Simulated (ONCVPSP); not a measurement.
## Pseudopotential generation, with input and output: Te

- system: tellurium (Te, Z = 52), core [Kr], reference valence 4d10 5s2 5p4, valence charge 16.
- method: ONCV potential, LDA (Perdew-Wang 92), scalar-relativistic, made with ONCVPSP 4.0.1

Summary:

- outcome: generated, with a ghost state
- cutoffs needed: 53 Ha and 146 Ha (the cutoffs at which the residual kinetic energy of the hardest occupied pseudo-wave falls to 1 and 0.1 mHa per electron)
- ghost test: GHOST(-) flagged for s at -486.5 eV, p at -70.0 eV; GHOST(+) flagged for s at -6.1 eV
- configuration tests: 1 of 4 tests not solved
- rms error of d²Exc/dni dnj: 5.45 mHa without and 1.44 mHa with the model core
- largest excitation error among the tests solved: +18 meV (all-electron minus pseudo) for 4d10 5s2 5p2
- range over which the phases arctan(r R′/R) at the test radius agree within 0.05 rad (a looser test near the poles than one of phase shifts): s: between about -1.1 and -0.3 Ha; p: from about -2.4 Ha upwards; d: over the whole range computed; f: up to about 2.1 Ha
- hardware: 1 CPU thread, shared host
- wall time: 3.2 s

Notes:

The potential has a bound ghost state, so it can't be used as it stands. Warnings of the program, in the generation or the tests: psatom: WARNING lschvkbb convergence error n,l,iter= 1 0 43.

Input:
```
# ATOM AND REFERENCE CONFIGURATION
# atsym  z   nc   nv     iexc    psfile
  Te 52.00    8    3  -001012      upf
#
#   n    l    f
    1    0    2.00
    2    0    2.00
    2    1    6.00
    3    0    2.00
    3    1    6.00
    3    2   10.00
    4    0    2.00
    4    1    6.00
    4    2   10.00
    5    0    2.00
    5    1    4.00
#
# PSEUDOPOTENTIAL AND OPTIMIZATION
# lmax
    3
#
#   l,   rc,      ep,       ncon, nbas, qcut
    0    1.90    0.00    4    7    2.90
    1    1.75    0.00    4    7    4.80
    2    0.95    0.00    4    7   10.20
    3    1.75    0.21    3    7    5.50
#
# LOCAL POTENTIAL
# lloc, lpopt,  rc(5),   dvloc0
    4    5    0.75    4.00
#
# VANDERBILT-KLEINMAN-BYLANDER PROJECTORs
# l, nproj, debl
    0    1    3.20
    1    2    3.50
    2    2    4.00
    3    2    0.70
#
# MODEL CORE CHARGE
# icmod, fcfact, rcfact
    2    0.35    0.90
#
# LOG DERIVATIVE ANALYSIS
# epsh1, epsh2, depsh
   -3.00    5.00    0.02
#
# OUTPUT GRID
# rlmax, drl
    6.00    0.01
#
# TEST CONFIGURATIONS
# ncnf
    4
# nvcnf
#   n    l    f
    3
    4    2   10.00
    5    0    2.00
    5    1    3.00
#
    3
    4    2   10.00
    5    0    2.00
    5    1    2.00
#
    3
    4    2   10.00
    5    0    2.00
    5    1    1.00
#
    3
    4    2   10.00
    5    0    1.00
    5    1    5.00
#
```

Run as:
```bash
oncvpsp.x < Te.dat > Te.out
```

Log (extracts):
```
ONCVPSP  (Optimized Norm-Conservinng Vanderbilt PSeudopotential)
scalar-relativistic version 4.0.1

#   n    l    f        energy (Ha)
    1    0    2.00    -1.1610376E+03
    2    0    2.00    -1.7808037E+02
    2    1    6.00    -1.5995325E+02
    3    0    2.00    -3.5419676E+01
    3    1    6.00    -2.9526763E+01
    3    2   10.00    -2.0590506E+01
    4    0    2.00    -6.0267154E+00
    4    1    6.00    -4.1966587E+00
    4    2   10.00    -1.5324685E+00
    5    0    2.00    -5.6438189E-01
    5    1    4.00    -2.2457914E-01

Reference configufation results
  iterations    25
  all-electron total energy (Ha)   -6.78884863D+03

Begin loop to  construct optimized pseudo wave functions
and semi-local pseudopoentials for all angular momenta

Calculating optimized projector #   1

 for l=   0

    Fraction of norm inside rc  0.447973
    Optimizing pswf for qcut=   2.90 a_B^-1,  ecut=   4.21 Ha
    Residual kinetic energy error=  2.40D-02 Ha

    Energy error per electron        Cutoff
         Ha          eV             Ha
         0.01000     0.27211        5.94
         0.00100     0.02721       26.79
         0.00010     0.00272       33.34
         0.00001     0.00027       40.25

   Wellstate for l =  1  n =  7
     eigenvalue =   3.2754
     asymptotic potential =   3.7754
     half-point radius =  3.3536

Calculating optimized projector #   1

 for l=   1

    Fraction of norm inside rc  0.167710
    Optimizing pswf for qcut=   4.80 a_B^-1,  ecut=  11.53 Ha
    Residual kinetic energy error=  9.43D-04 Ha

    Energy error per electron        Cutoff
         Ha          eV             Ha
         0.01000     0.27211        2.46
         0.00100     0.02721       10.28
         0.00010     0.00272       44.95
         0.00001     0.00027       61.06

Calculating optimized projector #   2

 for l=   1

    Fraction of norm inside rc  0.113699
    Optimizing pswf for qcut=   4.80 a_B^-1,  ecut=  11.53 Ha
    Residual kinetic energy error=  6.33D-02 Ha

    Energy error per electron        Cutoff
         Ha          eV             Ha
         0.01000     0.27211       51.75
         0.00100     0.02721       65.86
         0.00010     0.00272       84.75
         0.00001     0.00027      118.10

   Wellstate for l =  2  n =  6
     eigenvalue =   2.4675
     asymptotic potential =   2.9675
     half-point radius =  2.9925

Calculating optimized projector #   1

 for l=   2

    Fraction of norm inside rc  0.533230
    Optimizing pswf for qcut=  10.20 a_B^-1,  ecut=  52.04 Ha
    Residual kinetic energy error=  1.14D-03 Ha

    Energy error per electron        Cutoff
         Ha          eV             Ha
         0.01000     0.27211       41.78
         0.00100     0.02721       53.04
         0.00010     0.00272      145.62
         0.00001     0.00027      189.31

Calculating optimized projector #   2

 for l=   2

    Fraction of norm inside rc  0.049123
    Optimizing pswf for qcut=  10.20 a_B^-1,  ecut=  52.04 Ha
    Residual kinetic energy error=  6.12D-04 Ha

    Energy error per electron        Cutoff
         Ha          eV             Ha
         0.01000     0.27211       37.18
         0.00100     0.02721       49.53
         0.00010     0.00272       62.24
         0.00001     0.00027      199.13

   Wellstate for l =  3  n =  4
     eigenvalue =   0.2100
     asymptotic potential =   0.7100
     half-point radius = 12.8723

   Wellstate for l =  3  n =  5
     eigenvalue =   0.9100
     asymptotic potential =   1.4100
     half-point radius =  5.6420

Calculating optimized projector #   1

 for l=   3

    Fraction of norm inside rc  0.002598
    Optimizing pswf for qcut=   5.49 a_B^-1,  ecut=  15.10 Ha
    Residual kinetic energy error=  1.08D-04 Ha

    Energy error per electron        Cutoff
         Ha          eV             Ha
         0.01000     0.27211        1.44
         0.00100     0.02721        9.19
         0.00010     0.00272       15.42
         0.00001     0.00027       64.57

Calculating optimized projector #   2

 for l=   3

    Fraction of norm inside rc  0.270864
    Optimizing pswf for qcut=   5.49 a_B^-1,  ecut=  15.10 Ha
    Residual kinetic energy error=  4.00D-02 Ha

    Energy error per electron        Cutoff
         Ha          eV             Ha
         0.01000     0.27211       18.22
         0.00100     0.02721       44.20
         0.00010     0.00272      107.73

Construct Vanderbilt / Kleinmman-Bylander projectors

B matrix Hermiticity error, ll=   1
   1   2   -2.3772E-04

  Orthonormal projector coefficients  1.8076E+01  2.8976E+00

B matrix Hermiticity error, ll=   2
   1   2   -6.8458E-04

  Orthonormal projector coefficients  7.2014E+00  1.4852E+00

B matrix Hermiticity error, ll=   3
   1   2    3.7793E-06

  Orthonormal projector coefficients -1.1749E+01 -7.1483E+00

Model core correction analysis
  based on d2Exc/dn_idn_j

d2excae - all-electron derivatives

   -2.382038D-02   -6.778588D-03   -3.561628D-03
   -6.778393D-03   -2.191456D-02   -1.811388D-02
   -3.561569D-03   -1.811380D-02   -1.918555D-02

d2excps - pseudofunction derivatives with no core correction

   -3.985460D-02   -8.698201D-03   -4.288726D-03
   -8.698084D-03   -2.287367D-02   -1.873493D-02
   -4.288715D-03   -1.873490D-02   -1.953828D-02

rms 2nd derivative error    5.450171E-03

amplitude prefactor, scale prefactor
    2.4320    1.5923

d2excps - pseudofunction derivatives with core correction

   -2.800790D-02   -7.364549D-03   -3.747405D-03
   -7.364354D-03   -2.224439D-02   -1.843941D-02
   -3.747351D-03   -1.843935D-02   -1.939670D-02

rms 2nd derivative error    1.439767E-03

Pseudoatom total energy  -95.523965

Diagnostic tests using Vanderbilt-Kleinman-Bylander pseudopotentials
  1 or more projectors used as specified by nproj input data

   l    rcore       rmatch      e in        delta e   norm test  slope test

   0   1.9065550   1.9644422  -0.5643819  -0.0000035   0.9999990   1.0000180

   1   1.7533863   1.8066229  -0.2245791   0.0000030   1.0000464   1.0000354
   1   1.7533863   1.8066229   3.2754209   0.0000019   1.0003505   1.0003505

   2   0.9525408   0.9814620  -1.5324685   0.0000204   1.0002276   1.0002924
   2   0.9525408   0.9814620   2.4675315   0.0000655   1.0006547   1.0006547

   3   1.7533863   1.8066229   0.2100000  -0.0008441   1.0000159   1.0000159
   3   1.7533863   1.8066229   0.9100000  -0.0005907   0.9998302   0.9998302

 Testing for bound ghosts
   n   l    E NL Schr. Eq   E Basis Diag.   E Cutoff

       0                      -17.878314     34.48  WARNING - GHOST(-)
   1   0       -0.564385       -0.563020     34.48

       1                       -2.571965     71.44  WARNING - GHOST(-)
   2   1       -0.224576       -0.204849     71.44

   3   2       -1.532448       -1.526154    283.93

 Testing for highly-localized positive-energy ghosts
       l    <radius>/rc     E Basis Diag.   E Cutoff

       0        0.385706       -0.224165     34.48  WARNING - GHOST(+)

Test configuration 0

   n   l     f        eae           eps        diff
   1   0  2.0000-1161.03756277
   2   0  2.0000 -178.08037314
   2   1  6.0000 -159.95325207
   3   0  2.0000  -35.41967579
   3   1  6.0000  -29.52676293
   3   2 10.0000  -20.59050611
   4   0  2.0000   -6.02671542
   4   1  6.0000   -4.19665867
   4   2 10.0000   -1.53246850   -1.53244808    2.04D-05
   5   0  2.0000   -0.56438189   -0.56438536   -3.47D-06
   5   1  4.0000   -0.22457914   -0.22457610    3.04D-06

    Total energies and differences
      AE_ref= -6.78884863D+03  AE_tst= -6.78884863D+03  dif=  0.00D+00
      PS_ref= -9.55239653D+01  PS_tst= -9.55239653D+01  dif=  5.68D-14
      PSP excitation error= -5.68D-14

Test configuration 1

   n   l     f        eae           eps        diff
   1   0  2.0000-1161.37528791
   2   0  2.0000 -178.41636732
   2   1  6.0000 -160.28946660
   3   0  2.0000  -35.75500096
   3   1  6.0000  -29.86210869
   3   2 10.0000  -20.92583280
   4   0  2.0000   -6.36065536
   4   1  6.0000   -4.53038053
   4   2 10.0000   -1.86502905   -1.86069639    4.33D-03
   5   0  2.0000   -0.87217032   -0.87156115    6.09D-04
   5   1  3.0000   -0.51048183   -0.51013140    3.50D-04

    Total energies and differences
      AE_ref= -6.78884863D+03  AE_tst= -6.78848445D+03  dif=  3.64D-01
      PS_ref= -9.55239653D+01  PS_tst= -9.51598246D+01  dif=  3.64D-01
      PSP excitation error=  3.83D-05

Test configuration 2

   n   l     f        eae           eps        diff
   1   0  2.0000-1161.76547374
   2   0  2.0000 -178.80329704
   2   1  6.0000 -160.67679536
   3   0  2.0000  -36.14057759
   3   1  6.0000  -30.24772134
   3   2 10.0000  -21.31142808
   4   0  2.0000   -6.74328311
   4   1  6.0000   -4.91253189
   4   2 10.0000   -2.24495376   -2.23228284    1.27D-02
   5   0  2.0000   -1.21529750   -1.21330567    1.99D-03
   5   1  2.0000   -0.83006381   -0.82859655    1.47D-03

    Total energies and differences
      AE_ref= -6.78884863D+03  AE_tst= -6.78781678D+03  dif=  1.03D+00
      PS_ref= -9.55239653D+01  PS_tst= -9.44927962D+01  dif=  1.03D+00
      PSP excitation error=  6.79D-04

Test configuration 3

psatom: WARNING lschvkbb convergence error n,l,iter=   1   0  43
ea(ii),et,emin,emax -1.338949E+00 -1.362272E+00 -1.362272E+00 -1.362272E+00
run_config: WARNING for fully non-local PS atom, stg. 1
 WARNING no output for configuration 4

Test configuration 4

   n   l     f        eae           eps        diff
   1   0  2.0000-1161.08962115
   2   0  2.0000 -178.13184347
   2   1  6.0000 -160.00448904
   3   0  2.0000  -35.47186302
   3   1  6.0000  -29.57889695
   3   2 10.0000  -20.64258140
   4   0  2.0000   -6.07801363
   4   1  6.0000   -4.24755510
   4   2 10.0000   -1.58142984   -1.58162288   -1.93D-04
   5   0  1.0000   -0.59226123   -0.59220718    5.40D-05
   5   1  5.0000   -0.24448928   -0.24434199    1.47D-04

    Total energies and differences
      AE_ref= -6.78884863D+03  AE_tst= -6.78850481D+03  dif=  3.44D-01
      PS_ref= -9.55239653D+01  PS_tst= -9.51801150D+01  dif=  3.44D-01
      PSP excitation error= -3.42D-05
```

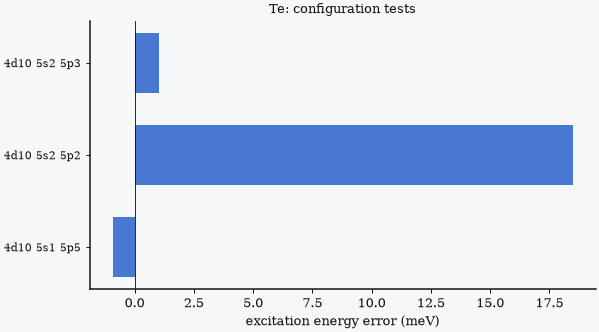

Errors, all-electron minus pseudo, of the energies of valence configurations relative to the unpolarised reference 4d10 5s2 5p4. Not all tests gave a result: 1 of 4 tests not solved.

- Worst configuration: 4d10 5s2 5p2 (charge +2): the error is +18 meV on an all-electron energy of +28.08 eV relative to the reference, or 0.066 %.
- Errors in meV: 4d10 5s2 5p3: +1.0; 4d10 5s2 5p2: +18; 4d10 5s1 5p5: -0.9.
- Configurations within 10 meV and within 50 meV: 2 and 3 of 3. The potential isn't sound: its ghost test gives GHOST(-) flagged for s at -486.5 eV, p at -70.0 eV; GHOST(+) flagged for s at -6.1 eV.

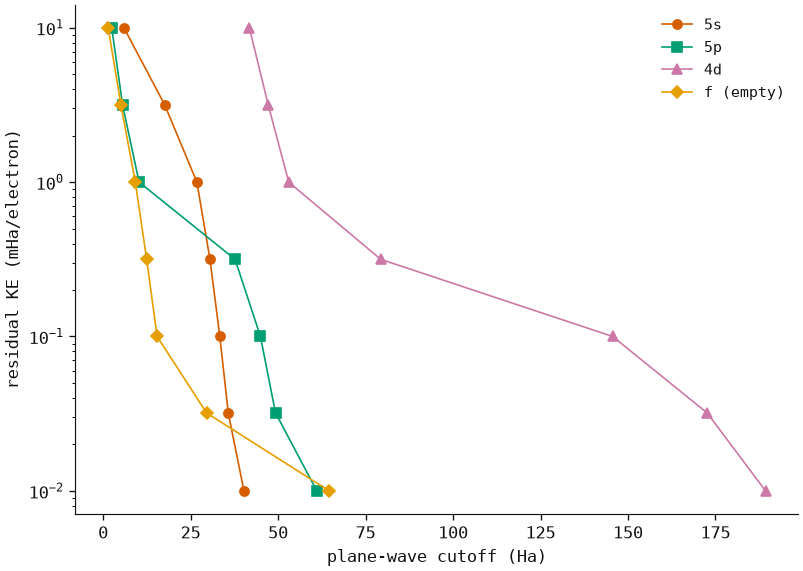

Residual kinetic energy of the pseudo-waves (the first of each channel, and further valence shells) beyond the plane-wave cutoff, as the generator prints it.

- Hardest wave at 1 mHa per electron: 4d, with rc = 0.95 bohr and qcut = 10.2 1/bohr. The optimisation minimises, but can't always remove, the kinetic energy above qcut²/2 = 52.0 Ha, and a larger rc would as a rule soften the wave at some cost in transferability.
- Cutoffs for the occupied states: 53 Ha for 1 mHa and 146 Ha for 0.1 mHa per electron. The first is set by 4d.
- Cutoffs for 1 mHa per electron: 4d: 53 Ha; 5s: 27 Ha; 5p: 10 Ha; f (empty): 9.2 Ha.

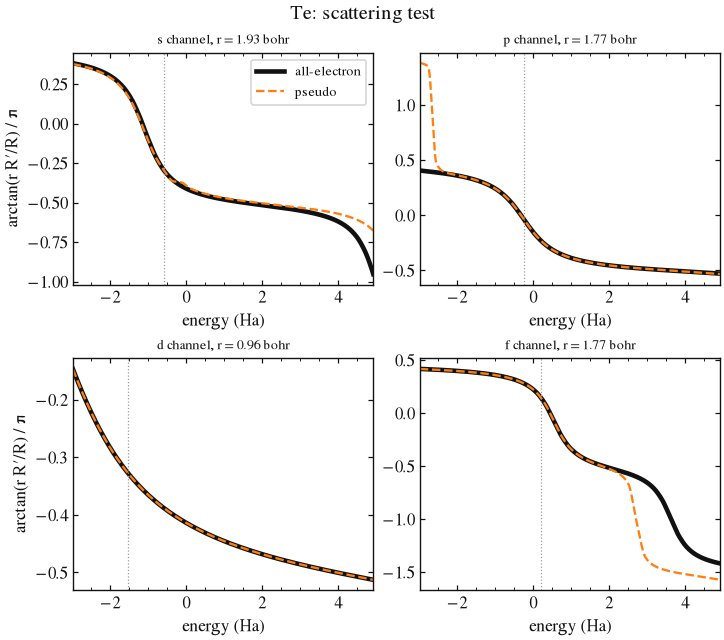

Unwrapped phase arctan(r R′/R) in units of π against energy, all-electron (solid) and pseudo (dashed); the pseudo phase is matched to the all-electron one at the reference energy. Here R(r) is the radial function. A near-vertical step is a level narrower than the spacing of the points behind the curves. The dotted line marks the reference energy of the channel.

- Range over which the phases agree within 0.05 rad: s: between about -1.1 and -0.3 Ha; p: from about -2.4 Ha upwards; d: over the whole range drawn; f: up to about 2.1 Ha.
- Ghost states: Going away from the reference energies, the phases part by more than π/2 in: p at about -2.7 Ha (below its reference energy, pseudo phase higher, at the flagged ghost); f at about 2.8 Ha (above its reference energy, pseudo phase lower). Such a step is either a state that only one of the two atoms has or an ordinary level shifted in energy. The separate test gives: GHOST(-) flagged for s at -486.5 eV, p at -70.0 eV; GHOST(+) flagged for s at -6.1 eV. The other bound ghosts lie below the range of the plot.

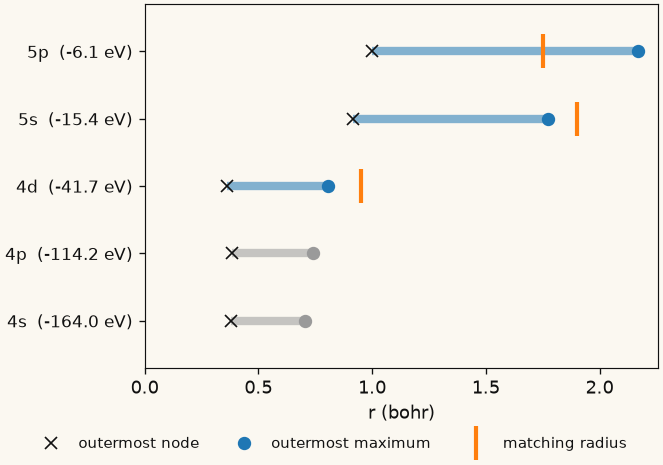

Outer shells of the all-electron reference atom: each bar runs from the outermost node (or the nucleus) to the outermost maximum of u(r); the tick is the radius chosen for the pseudo-wave. Shells without a tick have no pseudo-wave of their own. Levels, nodes and maxima are from ld1.x, scalar-relativistic.

- Radii against the shells: 4d: 0.95 bohr, outside the maximum; 5s: 1.90 bohr, outside the maximum; 5p: 1.75 bohr, between node and maximum.
